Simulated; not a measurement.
# Honeycomb ZnS monolayer from above and from the side

Honeycomb ZnS monolayer; a = 3.870 Å in the plane. The picture shows the structure after relaxing cell and atoms with PBE with D3(BJ) dispersion.

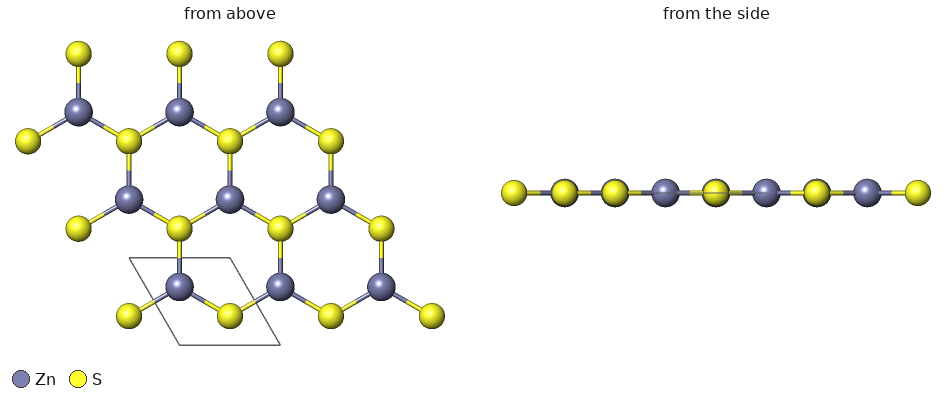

All atoms lie in one plane. Each Zn has three S neighbours, 2.23 Å away, in a flat triangle.

Run time: 12 s on 2 threads of Intel Xeon Platinum 8559C (Emerald Rapids), shared host (cell relaxation, PBE-D3(BJ), ZnS, 2 atoms, k-mesh 12×12×1, cutoff 420 eV).
